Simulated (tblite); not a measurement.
P$_{2}$H$_{2}$: geometry relaxation

System: P$_{2}$H$_{2}$ (phosphanylidenephosphane).
Method: GFN2-xTB geometry optimisation, gas phase (tblite 0.8.0).

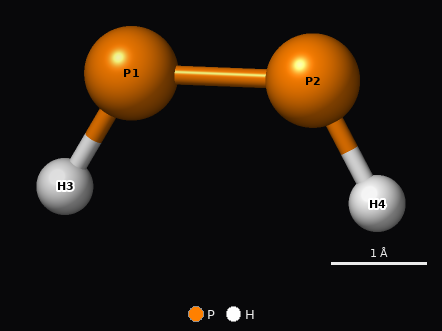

The structure as given in the input (ball-and-stick view, seen at a tilt; atoms are numbered from 1 in the order of the input).

Key numbers:

```json
{"quantity": "outcome", "value": "converged"}
{"quantity": "total energy", "value": "−163.8630 eV"}
{"quantity": "hardware", "value": "1 CPU thread, shared host"}
{"quantity": "peak memory", "value": "0.19 GiB"}
```

Input file:
```
{"job": {"kind": "relax", "xc": "GFN2-xTB", "basis": "xTB"}, "charge": 0, "multiplicity": 1}
P     -0.975800     0.618200     0.012100
P      0.982800     0.658300     0.003800
H     -1.680300    -0.645000    -0.026300
H      1.693800    -0.622000    -0.035300
```

The first line tells a small driver script what to run in tblite; the rest is the geometry in Å.

Launch command:
```bash
OMP_NUM_THREADS=1 python <driver script> task.json out
```

What the program printed:
```
step      E/eV     max force
  0    -163.46413    2.318
  1    -163.55741    0.665
  2    -163.57297    0.637
  3    -163.63093    1.126
  4    -163.69601    1.620
  5    -163.80373    1.398
  6    -163.84210    0.914
  7    -163.86148    0.140
  8    -163.86185    0.085
  9    -163.86253    0.082
 10    -163.86275    0.074
 11    -163.86293    0.038
 12    -163.86298    0.015
 13    -163.86299    0.008
```

Trajectory as extended XYZ (Å, eV, eV/Å), 14 frames, from step=0 to step=13:
```
4
Properties=species:S:1:pos:R:3:forces:R:3 step=0 energy=-163.46413
P    -0.9758    0.6182    0.0121   -2.2730  -0.1010   0.0010
P     0.9828    0.6583    0.0038    2.2780  -0.4280  -0.0170
H    -1.6803   -0.6450   -0.0263    0.7940   0.1460   0.0060
H     1.6938   -0.6220   -0.0353   -0.7990   0.3820   0.0100
4
Properties=species:S:1:pos:R:3:forces:R:3 step=1 energy=-163.55741
P    -1.0083    0.6168    0.0121   -0.1260   0.1860   0.0010
P     1.0153    0.6522    0.0036    0.1230  -0.1290   0.0010
H    -1.6689   -0.6429   -0.0262    0.6540  -0.1180  -0.0020
H     1.6824   -0.6165   -0.0352   -0.6500   0.0620   0.0000
4
Properties=species:S:1:pos:R:3:forces:R:3 step=2 energy=-163.57297
P    -1.0130    0.6197    0.0121    0.1260   0.1990   0.0010
P     1.0200    0.6496    0.0036   -0.1600   0.0210   0.0060
H    -1.6572   -0.6447   -0.0262    0.6200  -0.1440  -0.0030
H     1.6707   -0.6151   -0.0352   -0.5860  -0.0750  -0.0040
4
Properties=species:S:1:pos:R:3:forces:R:3 step=3 energy=-163.63093
P    -1.0262    0.6379    0.0122    0.7270   0.1240  -0.0020
P     1.0310    0.6430    0.0039   -0.9040   0.6710   0.0260
H    -1.5898   -0.6568   -0.0264    0.4970  -0.1450  -0.0040
H     1.6055   -0.6146   -0.0353   -0.3200  -0.6500  -0.0200
4
Properties=species:S:1:pos:R:3:forces:R:3 step=4 energy=-163.69601
P    -1.0347    0.6612    0.0122    0.9810  -0.0720  -0.0060
P     1.0336    0.6468    0.0047   -1.1980   1.0900   0.0370
H    -1.4982   -0.6732   -0.0268    0.3790  -0.0220  -0.0020
H     1.5198   -0.6253   -0.0358   -0.1620  -0.9970  -0.0300
4
Properties=species:S:1:pos:R:3:forces:R:3 step=5 energy=-163.80373
P    -1.0440    0.7054    0.0122    1.0770  -0.6530  -0.0170
P     1.0281    0.6711    0.0069   -1.0690   0.9000   0.0270
H    -1.3007   -0.7048   -0.0275    0.0930   0.4680   0.0100
H     1.3371   -0.6622   -0.0373   -0.1010  -0.7150  -0.0200
4
Properties=species:S:1:pos:R:3:forces:R:3 step=6 energy=-163.84210
P    -1.0365    0.7097    0.0120    0.6770  -0.6140  -0.0140
P     1.0170    0.6880    0.0079   -0.5630   0.3450   0.0070
H    -1.2298   -0.7073   -0.0276   -0.0500   0.4630   0.0090
H     1.2698   -0.6809   -0.0380   -0.0640  -0.1940  -0.0020
4
Properties=species:S:1:pos:R:3:forces:R:3 step=7 energy=-163.86148
P    -1.0204    0.6908    0.0116   -0.0280  -0.0590   0.0030
P     1.0046    0.6960    0.0079    0.1400   0.0000  -0.0050
H    -1.2419   -0.6930   -0.0273   -0.0350  -0.0070  -0.0040
H     1.2782   -0.6843   -0.0380   -0.0760   0.0660   0.0060
4
Properties=species:S:1:pos:R:3:forces:R:3 step=8 energy=-163.86185
P    -1.0207    0.6908    0.0116    0.0180  -0.0590   0.0030
P     1.0062    0.6964    0.0079    0.0840   0.0070  -0.0050
H    -1.2396   -0.6936   -0.0273   -0.0370  -0.0030  -0.0040
H     1.2746   -0.6840   -0.0379   -0.0650   0.0550   0.0060
4
Properties=species:S:1:pos:R:3:forces:R:3 step=9 energy=-163.86253
P    -1.0195    0.6886    0.0118    0.0820  -0.0080   0.0030
P     1.0104    0.6981    0.0077   -0.0180   0.0140  -0.0040
H    -1.2358   -0.6948   -0.0276   -0.0350  -0.0290  -0.0040
H     1.2654   -0.6824   -0.0377   -0.0290   0.0230   0.0040
4
Properties=species:S:1:pos:R:3:forces:R:3 step=10 energy=-163.86275
P    -1.0176    0.6870    0.0119    0.0720   0.0180   0.0040
P     1.0122    0.6990    0.0076   -0.0320   0.0170  -0.0030
H    -1.2363   -0.6955   -0.0277   -0.0270  -0.0390  -0.0040
H     1.2623   -0.6811   -0.0375   -0.0120   0.0050   0.0030
4
Properties=species:S:1:pos:R:3:forces:R:3 step=11 energy=-163.86293
P    -1.0150    0.6857    0.0121    0.0280   0.0260   0.0030
P     1.0137    0.7000    0.0073   -0.0180   0.0190  -0.0020
H    -1.2388   -0.6967   -0.0280   -0.0130  -0.0310  -0.0030
H     1.2606   -0.6795   -0.0372    0.0030  -0.0130   0.0020
4
Properties=species:S:1:pos:R:3:forces:R:3 step=12 energy=-163.86298
P    -1.0139    0.6856    0.0123    0.0020   0.0130   0.0030
P     1.0140    0.7004    0.0072   -0.0010   0.0140  -0.0020
H    -1.2408   -0.6974   -0.0281   -0.0050  -0.0140  -0.0020
H     1.2612   -0.6790   -0.0371    0.0040  -0.0140   0.0010
4
Properties=species:S:1:pos:R:3:forces:R:3 step=13 energy=-163.86299
P    -1.0137    0.6858    0.0123   -0.0050   0.0020   0.0020
P     1.0140    0.7005    0.0072    0.0040   0.0070  -0.0020
H    -1.2418   -0.6977   -0.0281   -0.0010  -0.0020  -0.0020
H     1.2620   -0.6791   -0.0370    0.0020  -0.0070   0.0010
```

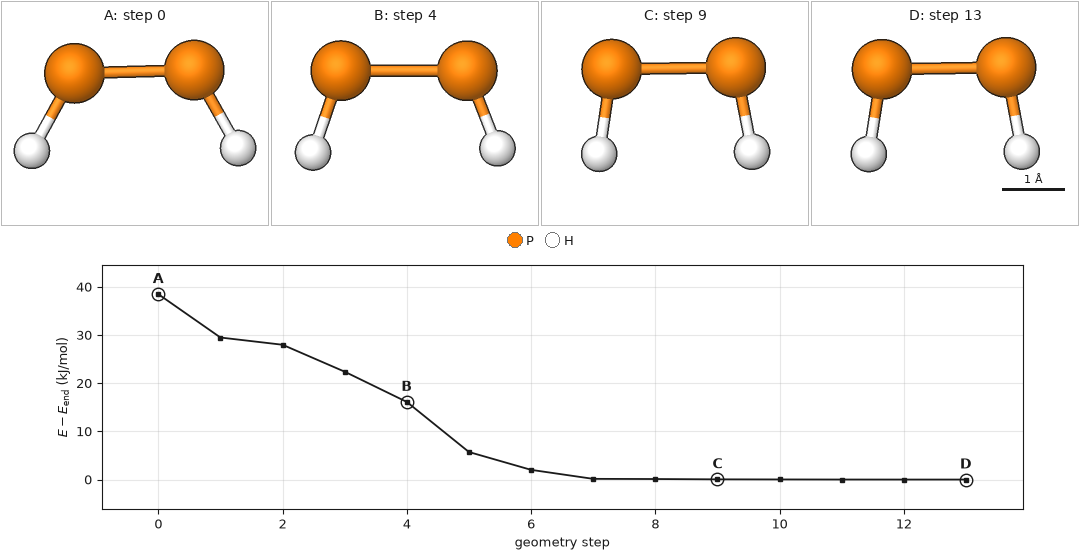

Frames of the relaxation (ball-and-stick view, seen at a tilt) above the curves, on which the letters mark them (steps are counted from 0).

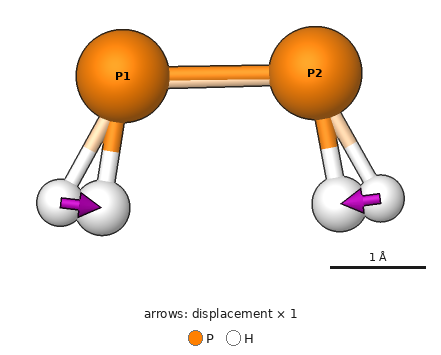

Start (faint) and end (solid) with the displacements as pink arrows, at true length (ball-and-stick view, seen at a tilt). The two geometries are laid on each other by the best rigid fit. The largest move after the best rigid fit is that of H3, 0.44 Å. By element the largest moves are H 0.44 Å, P 0.08 Å. Among the contacts that change: P1–P2 1.959 → 2.028 Å, P2–H4 1.465 → 1.402 Å, P1–H3 1.447 → 1.403 Å. Among the angles that change: P2–P1–H3 120.3° → 99.8°, P1–P2–H4 117.9° → 99.8°. After 13 geometry steps the energy has fallen by 38.5 kJ/mol. Largest force component: 2.3 eV/Å at the start, 0.007 eV/Å at the end. (Atoms are counted from 1 in the order of the input.)

Cost: the GFN2-xTB geometry optimisation behind this (4 atoms in its input) took 0.04 s (wall time) on one thread of Arm Neoverse V1. The machine was shared with other jobs.
